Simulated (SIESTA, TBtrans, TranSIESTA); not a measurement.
**Ag(111) with the stacking steps -: electron transport, first of a series**

Aim: the trend of the conductance over a series that starts from Ag(111) with the stacking steps -. The current runs along the third cell vector; the first and last atoms are layers of the leads.

Method: PBE, numerical atomic orbitals (DZP), PseudoDojo norm-conserving files converted to PSML; Green functions with half-infinite leads, in the first sound run; inputs show where later runs differ, in SIESTA 5.4.2, TranSIESTA 5.4.2 and TBtrans 5.4.2.

### 1. Set-up

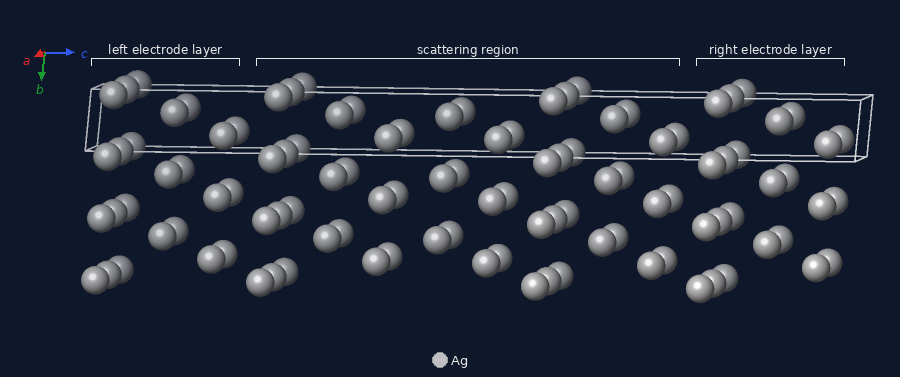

The starting structure, seen from the side, with the c axis across the page (silver light grey). 2×3×1 cells are drawn. Some periodic images of atoms are drawn too.

The cell holds 14 atoms: 14 Ag. Cell: a = 2.934 Å, b = 2.934 Å, c = 33.544 Å, α = 90.0°, β = 90.0°, γ = 60.0°. Regions: left electrode layer, 3 atoms (3 Ag); scattering region, 8 atoms (8 Ag); right electrode layer, 3 atoms (3 Ag). The structure's axis is c.

As a file:

```xyz
14
Lattice="2.9345 0.0000 0.0000 1.4672 2.5413 0.0000 0.0000 0.0000 33.5441" Properties=species:S:1:pos:R:3 pbc="T T T"
Ag    0.0000    0.0000    1.1980
Ag    1.4672    0.8471    3.5940
Ag    2.9345    1.6942    5.9900
Ag    0.0000    0.0000    8.3860
Ag    1.4672    0.8471   10.7820
Ag    2.9345    1.6942   13.1780
Ag    1.4672    0.8471   15.5740
Ag    2.9345    1.6942   17.9700
Ag    0.0000    0.0000   20.3660
Ag    1.4672    0.8471   22.7620
Ag    2.9345    1.6942   25.1580
Ag    0.0000    0.0000   27.5540
Ag    1.4672    0.8471   29.9500
Ag    2.9345    1.6942   32.3460
```

### 2. The electrode

First the electrode alone: a periodic run of one principal layer, saved for the self-energies. Its Fermi level is the reference for all that follows.

ELEC.fdf

```
SystemLabel ELEC
NumberOfAtoms 3
NumberOfSpecies 1
%block ChemicalSpeciesLabel
  1 47 Ag
%endblock ChemicalSpeciesLabel
LatticeConstant 1.0 Ang
%block LatticeVectors
  2.934493 0.000000 0.000000
  1.467247 2.541346 0.000000
  0.000000 0.000000 7.188011
%endblock LatticeVectors
AtomicCoordinatesFormat Ang
%block AtomicCoordinatesAndAtomicSpecies
  0.000000 0.000000 1.198002 1
  1.467247 0.847115 3.594005 1
  2.934493 1.694230 5.990009 1
%endblock AtomicCoordinatesAndAtomicSpecies
XC.Functional GGA
XC.Authors PBE
PAO.BasisSize DZP
PAO.EnergyShift 0.01 Ry
PAO.SplitNorm 0.15
Mesh.Cutoff 300 Ry
ElectronicTemperature 300 K
Spin non-polarized
MaxSCFIterations 200
SCF.MustConverge true
SCF.DM.Tolerance 0.0001
SCF.H.Tolerance 0.001 eV
SCF.Mixer.Method Pulay
SCF.Mixer.Weight 0.05
SCF.Mixer.History 10
WriteMullikenPop 1
%block kgrid.MonkhorstPack
  10 0 0 0.0
  0 10 0 0.0
  0 0 14 0.0
%endblock kgrid.MonkhorstPack
Diag.ParallelOverK true
TS.HS.Save true
TS.DE.Save true
```

Command:

```sh
$ OMP_NUM_THREADS=1 mpirun -n 4 siesta ELEC.fdf > s0.lead.out
```

The log of the run:

```text
[set-up: chosen lines alone; mixer, timer, moment and ruler lines and repeats of a warning are left out throughout]
                           *  WELCOME TO SIESTA  *
reinit: Reading from file ELEC.fdf
reinit: System Label: ELEC
Semicore shell(s) with  8 electrons included in the valence for Ag
%block PAO.Basis                 # Define Basis set
# WARNING: This information might be incomplete!
Ag                    5                    # Species label, number of l-shells
 n=4   0   1                         # n, l, Nzeta
   2.481
   1.000
 n=5   0   2                         # n, l, Nzeta
   6.899      5.057
   1.000      1.000
 n=4   1   1                         # n, l, Nzeta
   2.799
   1.000
 n=5   1   1                         # n, l, Nzeta
   6.899
   1.000
 n=4   2   2                         # n, l, Nzeta
   4.369      2.859
   1.000      1.000
%endblock PAO.Basis
siesta: System type = bulk
initatomlists: Number of atoms, orbitals, and projectors:      3    57    54
redata: Spin configuration                          = none
redata: Mesh Cutoff                                 =   300.0000 Ry
redata: Max. number of SCF Iter                     =      200
Total number of electrons:    57.000000
siesta: k-grid: Number of k-points = 760
Attempting to read DM from file... Failed...
InitMesh: MESH = 30 x 30 x 80 = 72000
InitMesh: Mesh cutoff (required, used) =   300.000   342.345 Ry
[...]
iscf     Eharris(eV)        E_KS(eV)     FreeEng(eV)     dDmax    Ef(eV) dHmax(eV)
   scf:    1   -12609.992095   -12638.371466   -12638.375308  1.349223 -0.303037 13.182233
   scf:    2   -12645.039118   -12641.787698   -12641.791225  0.179071 -0.604562 11.370322
   scf:    3   -12655.484517   -12651.381116   -12651.382944  0.856052 -1.965038  0.532763
   scf:    4   -12651.155062   -12651.314077   -12651.316139  0.082569 -2.120808  0.960460
   scf:    5   -12651.437263   -12651.393599   -12651.395409  0.107363 -2.164997  0.157018
   scf:    6   -12651.392949   -12651.394383   -12651.396178  0.011278 -2.122913  0.090804
   scf:    7   -12651.394932   -12651.394672   -12651.396470  0.001655 -2.125541  0.065088
   scf:    8   -12651.394975   -12651.394832   -12651.396634  0.001727 -2.126657  0.045880
   scf:    9   -12651.395044   -12651.394978   -12651.396785  0.002716 -2.131169  0.002835
mix: Pulay -- inversion failed, > SVD [rank/size] 3 / 8
   scf:   10   -12651.394978   -12651.394978   -12651.396786  0.000058 -2.131390  0.001565
   scf:   11   -12651.394978   -12651.394978   -12651.396786  0.000017 -2.131394  0.001403
   scf:   12   -12651.394978   -12651.394978   -12651.396786  0.000023 -2.131377  0.001294
   scf:   13   -12651.394978   -12651.394978   -12651.396786  0.000130 -2.131423  0.000028
   scf:   14   -12651.394978   -12651.394978   -12651.396786  0.000000 -2.131423  0.000027
SCF Convergence by DM+H criterion
max |DM_out - DM_in|         :     0.0000003098
max |H_out - H_in|      (eV) :     0.0000267198
SCF cycle converged after 14 iterations
[...]
siesta: E_KS(eV) =           -12651.3950
[...]
Max    0.001372    constrained
[...]
siesta: Final energy (eV):
siesta:  Band Struct. =   -1807.171453
siesta:       Kinetic =    4323.185322
siesta:       Hartree =    2980.725958
siesta:         Edftu =       0.000000
siesta:       Eso     =       0.000000
siesta:    Ext. field =       0.000000
siesta:         Exch. =   -1786.315010
siesta:         Corr. =    -103.403201
siesta:     Bulk bias =       0.000000
siesta:   Exch.-corr. =   -1889.718211
siesta:  Ion-electron =  -10510.199583
siesta:       Ion-ion =   -7555.388464
siesta:       Ekinion =       0.000000
siesta: D3 dispersion =       0.000000
siesta:         Total =  -12651.394978
siesta:         Fermi =      -2.131423
[...]
WARNING: BASIS_ENTHALPY and BASIS_HARRIS_ENTHALPY files are deprecated. They will be removed in future releases.
[...]
Mulliken Atomic Populations:
Atom #   charge [q] valence [e]  Species
     1     0.000044   18.999956  Ag
     2    -0.000089   19.000089  Ag
     3     0.000044   18.999956  Ag
--------------------
 Total     0.000000
[...]
Job completed
Job completed
```

Wall time 12 s (4 MPI ranks of Arm Neoverse V1, shared host); peak memory 0.65 GiB.

This step gave:

- free energy: -12651.3968 eV
- Fermi energy: -2.131 eV
- orbitals: 57
- largest coupling past the next principal layer: 0 eV

SIESTA lists orbital radii in bohr. The longest on the lead's atoms, 6.90 bohr, is 3.65 Å, so two such orbitals overlap up to 7.30 Å; the nearest atoms of layers two apart are 9.73 Å apart. The projectors of the pseudopotentials let the Hamiltonian reach a little farther than the overlap.

The open system couples each principal layer to its neighbours alone. The stored Hamiltonian has no element past the next layer.

### 3. Self-consistent junction, 0 V, 14 atoms, case reversed stacking steps 1

This step: PBE, numerical atomic orbitals (DZP), PseudoDojo norm-conserving files converted to PSML; open system by non-equilibrium Green functions (TranSIESTA 5.4.2).

The scattering region is made self-consistent with the leads attached; the density comes from a contour in the complex plane, and the charge is free to flow in or out.

DEV.fdf

```
SystemLabel DEV
NumberOfAtoms 14
NumberOfSpecies 1
%block ChemicalSpeciesLabel
  1 47 Ag
%endblock ChemicalSpeciesLabel
LatticeConstant 1.0 Ang
%block LatticeVectors
  2.934493 0.000000 0.000000
  1.467247 2.541346 0.000000
  0.000000 0.000000 33.544051
%endblock LatticeVectors
AtomicCoordinatesFormat Ang
%block AtomicCoordinatesAndAtomicSpecies
  0.000000 0.000000 1.198002 1
  1.467247 0.847115 3.594005 1
  2.934493 1.694230 5.990009 1
  0.000000 0.000000 8.386013 1
  1.467247 0.847115 10.782016 1
  2.934493 1.694230 13.178020 1
  1.467247 0.847115 15.574024 1
  2.934493 1.694230 17.970027 1
  0.000000 0.000000 20.366031 1
  1.467247 0.847115 22.762034 1
  2.934493 1.694230 25.158038 1
  0.000000 0.000000 27.554042 1
  1.467247 0.847115 29.950045 1
  2.934493 1.694230 32.346049 1
%endblock AtomicCoordinatesAndAtomicSpecies
XC.Functional GGA
XC.Authors PBE
PAO.BasisSize DZP
PAO.EnergyShift 0.01 Ry
PAO.SplitNorm 0.15
Mesh.Cutoff 300 Ry
ElectronicTemperature 300 K
Spin non-polarized
MaxSCFIterations 200
SCF.MustConverge true
SCF.DM.Tolerance 0.002
SCF.H.Tolerance 0.03 eV
TS.SCF.DM.Tolerance 0.0001
TS.SCF.H.Tolerance 2.205e-04 Ry
SCF.Mixer.Method Pulay
SCF.Mixer.Weight 0.05
SCF.Mixer.History 10
WriteMullikenPop 1
%block kgrid.MonkhorstPack
  10 0 0 0.0
  0 10 0 0.0
  0 0 2 0.0
%endblock kgrid.MonkhorstPack
%block TS.Elecs
  Left
  Right
%endblock TS.Elecs
%block TS.Elec.Left
  HS ELEC.TSHS
  DM-init bulk
  chemical-potential Left
  semi-inf-direction -A3
  electrode-position 1
  bulk true
  Eta 0.0001 eV
  Out-of-core true
  tbt.Out-of-core false
%endblock TS.Elec.Left
%block TS.Elec.Right
  HS ELEC.TSHS
  DM-init bulk
  chemical-potential Right
  semi-inf-direction +A3
  electrode-position end -1
  bulk true
  Eta 0.0001 eV
  Out-of-core true
  tbt.Out-of-core false
%endblock TS.Elec.Right
%block TS.ChemPots
  Left
  Right
%endblock TS.ChemPots
%block TS.ChemPot.Left
  mu V/2
  contour.eq
    begin
      C-Left
      T-Left
    end
%endblock TS.ChemPot.Left
%block TS.Contour.C-Left
  part circle
  from -110.0 eV + V/2 to -10 kT + V/2
  points 40
  method g-legendre
%endblock TS.Contour.C-Left
%block TS.Contour.T-Left
  part tail
  from prev to inf
  points 10
  method g-fermi
%endblock TS.Contour.T-Left
%block TS.ChemPot.Right
  mu -V/2
  contour.eq
    begin
      C-Right
      T-Right
    end
%endblock TS.ChemPot.Right
%block TS.Contour.C-Right
  part circle
  from -110.0 eV - V/2 to -10 kT - V/2
  points 40
  method g-legendre
%endblock TS.Contour.C-Right
%block TS.Contour.T-Right
  part tail
  from prev to inf
  points 10
  method g-fermi
%endblock TS.Contour.T-Right
TS.Elecs.Neglect.Principal true
TS.Contours.Eq.Pole 2.5 eV
%block TS.Contours.nEq
  neq
%endblock TS.Contours.nEq
%block TS.Contour.nEq.neq
  part line
  from -|V|/2 - 5 kT to |V|/2 + 5 kT
  delta 0.02 eV
  method mid-rule
%endblock TS.Contour.nEq.neq
Diag.ParallelOverK true
SaveElectrostaticPotential true
DM.UseSaveDM true
SolutionMethod transiesta
TS.Voltage 0 eV
TS.SCF.dQ.Converge false
TS.Contours.nEq.Eta 0.005 eV
```

Command:

```sh
$ OMP_NUM_THREADS=1 mpirun -n 4 siesta DEV.fdf > s0.scf0.out
```

The log of the run:

```text
[set-up: chosen lines alone; mixer, timer, moment and ruler lines and repeats of a warning are left out throughout]
                           *  WELCOME TO SIESTA  *
reinit: Reading from file DEV.fdf
reinit: System Label: DEV
Semicore shell(s) with  8 electrons included in the valence for Ag
# WARNING: This information might be incomplete!
siesta: System type = bulk
initatomlists: Number of atoms, orbitals, and projectors:     14   266   252
redata: Spin configuration                          = none
redata: Mesh Cutoff                                 =   300.0000 Ry
redata: Max. number of SCF Iter                     =      200
Total number of electrons:   266.000000
siesta: k-grid: Number of k-points = 116
Electrode: Left has very few k-points in the semi-infinite direction, at least 20 is recommended.
ts: Voltage                                         =    0.0000 Volts
ts: Electronic temperature                          =  300.000000 K
ts: Solution method                                 =    BTD
ts:           >> Electrodes <<
ts: >> Left
ts:   Semi-infinite direction for electrode         = negative wrt. E3
ts:   Chemical shift                                =    0.000000 eV
ts:   Electronic temperature                        =  300.000000 K
ts:   Bulk H, S in electrode region                 =    T
ts: >> Right
ts:   Semi-infinite direction for electrode         = positive wrt. E3
ts:   Chemical shift                                =    0.000000 eV
ts:   Electronic temperature                        =  300.000000 K
ts:   Bulk H, S in electrode region                 =    T
ts:            >> Residual contour <<
ts:    Number of poles                              =   16
ts:          >> Equilibrium contour <<
 Left principal cell is perfect!
 Right principal cell is perfect!
Attempting to read DM, EDM from TSDE file... Failed...
Attempting to read DM from file... Failed...
transiesta: Initialization run using siesta
InitMesh: MESH = 30 x 30 x 360 = 324000
InitMesh: Mesh cutoff (required, used) =   300.000   318.329 Ry
[...]
iscf     Eharris(eV)        E_KS(eV)     FreeEng(eV)     dDmax    Ef(eV) dHmax(eV)
   scf:    1   -58845.706797   -58978.746300   -58978.761664  1.411667 -0.311083 16.054457
   scf:    2   -58989.698462   -58988.763146   -58988.778212  0.187573 -0.572033 56.517971
   scf:    3   -58966.359539   -58978.552425   -58978.565869  0.019062 -0.441101 80.876045
   scf:    4   -59053.425651   -59028.607528   -59028.617535  0.525202 -1.913568 11.663829
   scf:    5   -59044.018226   -59039.390891   -59039.400149  0.374385 -3.003826  9.081327
   scf:    6   -59039.838623   -59039.645120   -59039.654121  0.014416 -3.047324  6.265034
   scf:    7   -59039.767421   -59039.808453   -59039.817197  0.010256 -3.068618  0.945292
   scf:    8   -59039.807461   -59039.807966   -59039.816709  0.000131 -3.069333  1.006558
   scf:    9   -59039.514515   -59039.697485   -59039.706141  0.014142 -3.170825  5.223869
   scf:   10   -59039.620085   -59039.783681   -59039.792429  0.025801 -3.140601  2.873732
   scf:   11   -59039.655215   -59039.781190   -59039.789820  0.021551 -3.216614  3.097212
   scf:   12   -59039.823491   -59039.816382   -59039.825061  0.003057 -3.222714  0.333548
   scf:   13   -59039.815797   -59039.816385   -59039.825044  0.002636 -3.233885  0.478457
   scf:   14   -59039.817414   -59039.817251   -59039.825919  0.001229 -3.236200  0.042079
   scf:   15   -59039.817372   -59039.817339   -59039.826014  0.001516 -3.236231  0.037011
   scf:   16   -59039.817347   -59039.817345   -59039.826021  0.000262 -3.235219  0.009355
SCF Convergence by DM+H criterion
max |DM_out - DM_in|         :     0.0002615572
max |H_out - H_in|      (eV) :     0.0093553062
SCF cycle converged after 16 iterations
[...]
*  WELCOME TO TRANSIESTA  *
[...]
transiesta: Initializing bulk DM in electrodes.
[...]
transiesta: Charge distribution, target =    266.00000
Total charge                  [Q]  :    265.99885
Device                        [D]  :    151.72511
Left                          [E1] :    56.72443
Left                 / device [C1] :     0.27460
Right                         [E2] :    56.72443
Right                / device [C2] :     0.27471
Other                         [O]  :      0.27557
Excess charge                [dQ]  : -1.15226E-03
ts-q:         D        E1        C1        E2        C2         dQ
ts-q:   151.757    56.724     0.262    56.724     0.264  0.777E-02
[...]
iscf     Eharris(eV)        E_KS(eV)     FreeEng(eV)     dDmax    Ef(eV) dHmax(eV)
ts-scf:    1   -67364.951505   -67365.380781   -67365.380781  0.006963 -3.235219  2.228780
ts-q:   151.556    56.724     0.238    56.724     0.249 -0.233E+00
ts-scf:    2   -67361.323534   -67364.160240   -67364.160240  0.013369 -3.235219  8.228027
ts-q:   151.726    56.724     0.302    56.724     0.291  0.437E-01
ts-scf:    3   -67369.050198   -67366.469799   -67366.469799  0.033365 -3.235219  2.270993
ts-q:   151.729    56.724     0.272    56.724     0.288  0.130E-01
ts-scf:    4   -67365.276961   -67365.920090   -67365.920090  0.015134 -3.235219  1.144004
ts-q:   151.728    56.724     0.275    56.724     0.273  0.697E-03
ts-scf:    5   -67365.514159   -67365.732540   -67365.732540  0.007462 -3.235219  0.155551
ts-q:   151.727    56.724     0.273    56.724     0.274 -0.707E-03
ts-scf:    6   -67365.729684   -67365.732042   -67365.732042  0.000861 -3.235219  0.048859
ts-q:   151.726    56.724     0.274    56.724     0.274 -0.883E-03
ts-scf:    7   -67365.751923   -67365.742091   -67365.742091  0.000229 -3.235219  0.013213
ts-q:   151.726    56.724     0.275    56.724     0.275  0.127E-03
ts-scf:    8   -67365.799121   -67365.770056   -67365.770056  0.000282 -3.235219  0.007494
ts-q:   151.726    56.724     0.274    56.724     0.274 -0.132E-02
ts-scf:    9   -67365.744394   -67365.758029   -67365.758029  0.000220 -3.235219  0.022243
ts-q:   151.727    56.724     0.275    56.724     0.275  0.112E-02
ts-scf:   10   -67365.817958   -67365.786673   -67365.786673  0.000426 -3.235219  0.025253
ts-q:   151.725    56.724     0.273    56.724     0.274 -0.429E-02
ts-scf:   11   -67365.653521   -67365.723167   -67365.723167  0.001055 -3.235219  0.078595
ts-q:   151.726    56.724     0.275    56.724     0.275 -0.302E-03
ts-scf:   12   -67365.830056   -67365.774444   -67365.774444  0.000920 -3.235219  0.033289
ts-q:   151.726    56.724     0.274    56.724     0.275 -0.302E-03
ts-scf:   13   -67365.763919   -67365.769185   -67365.769185  0.000135 -3.235219  0.001579
ts-q:   151.726    56.724     0.275    56.724     0.275 -0.268E-03
ts-scf:   14   -67365.769867   -67365.769507   -67365.769507  0.000011 -3.235219  0.000853
SCF Convergence by DM+H criterion
max |DM_out - DM_in|         :     0.0000107171
max |H_out - H_in|      (eV) :     0.0008532100
     Q(TS) - Q(dev)          :    -0.0002678946
SCF cycle converged after 14 iterations
[...]
siesta: E_KS(eV) =           -59039.7967
[...]
Max    0.078943    constrained
[...]
Max    0.046671    constrained
[...]
transiesta: Charge distribution, target =    266.00000
Total charge                  [Q]  :    265.99973
Device                        [D]  :    151.72610
Left                          [E1] :    56.72443
Left                 / device [C1] :     0.27451
Right                         [E2] :    56.72443
Right                / device [C2] :     0.27468
Other                         [O]  :      0.27557
Excess charge                [dQ]  : -2.67895E-04
[...]
siesta: Final energy (eV):
siesta:  Band Struct. =   -8724.211924
siesta:       Kinetic =   20175.323433
siesta:       Hartree =   13619.503403
siesta:         Edftu =       0.000000
siesta:       Eso     =       0.000000
siesta:    Ext. field =       0.000000
siesta:         Exch. =   -8336.236160
siesta:         Corr. =    -482.546777
siesta:     Bulk bias =       0.000000
siesta:   Exch.-corr. =   -8818.782937
siesta:  Ion-electron =  -48757.588167
siesta:       Ion-ion =  -35258.252473
siesta:       Ekinion =       0.000000
siesta: D3 dispersion =       0.000000
siesta:         Total =  -59039.796741
ts:         E-dN  =       0.000000
ts:     Band Stru =   -4981.076601
ts:       Kinetic =   11531.725725
ts:      Ion-elec =  -48439.963225
ts:         Total =  -67365.769507
siesta:         Fermi =      -3.235219
siesta: Atomic forces (eV/Ang):
siesta:      1   -0.000000   -0.000000   -0.000433
siesta:      2   -0.000000    0.000000   -0.000134
siesta:      3   -0.000002   -0.000000    0.074788
siesta:      4    0.000000   -0.000000    0.046671
siesta:      5   -0.000001   -0.000001    0.015703
siesta:      6   -0.000015   -0.000008    0.017095
siesta:      7    0.000016    0.000009   -0.015503
siesta:      8    0.000001    0.000002   -0.014325
siesta:      9   -0.000000   -0.000001   -0.004421
siesta:     10   -0.000001   -0.000000   -0.002020
siesta:     11    0.000002    0.000002   -0.037586
siesta:     12    0.000003    0.000001   -0.078943
siesta:     13   -0.000001    0.000000   -0.000972
siesta:     14    0.000001    0.000001    0.000390
siesta: ----------------------------------------
siesta:    Tot    0.000001    0.000005    0.000309
[...]
WARNING: BASIS_ENTHALPY and BASIS_HARRIS_ENTHALPY files are deprecated. They will be removed in future releases.
[...]
Mulliken Atomic Populations:
Atom #   charge [q] valence [e]  Species
     1     0.000044   18.999956  Ag
     2    -0.000109   19.000109  Ag
     3     0.000592   18.999408  Ag
     4    -0.002736   19.002736  Ag
     5     0.006590   18.993410  Ag
     6    -0.004380   19.004380  Ag
     7    -0.004080   19.004080  Ag
     8     0.006701   18.993299  Ag
     9    -0.002447   19.002447  Ag
    10    -0.000074   19.000074  Ag
    11    -0.000277   19.000277  Ag
    12     0.000496   18.999504  Ag
    13    -0.000098   19.000098  Ag
    14     0.000044   18.999956  Ag
--------------------
 Total     0.000268
[...]
Job completed
Job completed
```

Elapsed: 2 min, on 4 MPI ranks; peak memory 0.86 GiB.

Numbers from this step:

```
orbitals                         : 266
excess charge of the open region : -2.68e-4 e
```

The open region is not held to a fixed charge; it ends 2.7e-4 electron under neutrality, which is small.

(Part 1 of 4 ends here.)

[Logs are printed without paths, hosts, clocks, repeated set-up lines and the standing remarks that a program may print on its own settings, such as how far it seeks lower states.]

[Hosts, paths, dates, database ids (printed as entryN), source tags and the programs' standing remarks are cut or masked in the printed files.]

[The hand estimate by Mott's formula is printed only where it lies within 25 % of the full integral.]
